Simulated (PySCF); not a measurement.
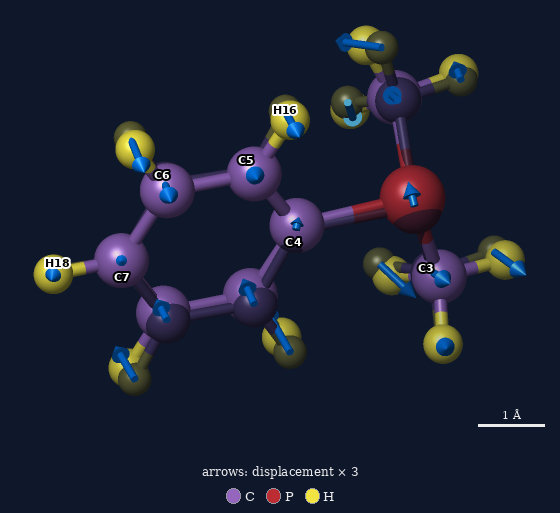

A relaxation of C8H11P. The starting structure is drawn faded, the final one solid; blue arrows show the displacements, magnified 3 times. The two geometries are superimposed by the best rigid fit.

The picture is a ball-and-stick view, seen at a tilt.

The start comes from GFN2-xTB. Its atoms were then displaced at random by about 0.01 Å.

The calculation used PySCF 2.14.0, density-fitted response routines, PBE0-D3(BJ)/def2-SVP geometry optimisation, gas phase. 

Describe the change and its energy.

The largest move after the best rigid fit is that of an H atom, 0.38 Å. By element the largest moves are H 0.38 Å, C 0.20 Å, P 0.13 Å. Among the contacts that change: C–C 1.364 → 1.404 Å, C–P 1.870 → 1.841 Å, C–H 1.063 → 1.093 Å, C–H 1.078 → 1.100 Å. Bond angles that change, for instance: C–P–C 96.7° → 99.4°, P–C–H 110.7° → 113.4°, H–C–H 105.2° → 107.8°. After 11 geometry steps the energy has fallen by 15.7 kJ/mol. The run took 3.7 min on 1 thread of Arm Neoverse V1 (shared host).
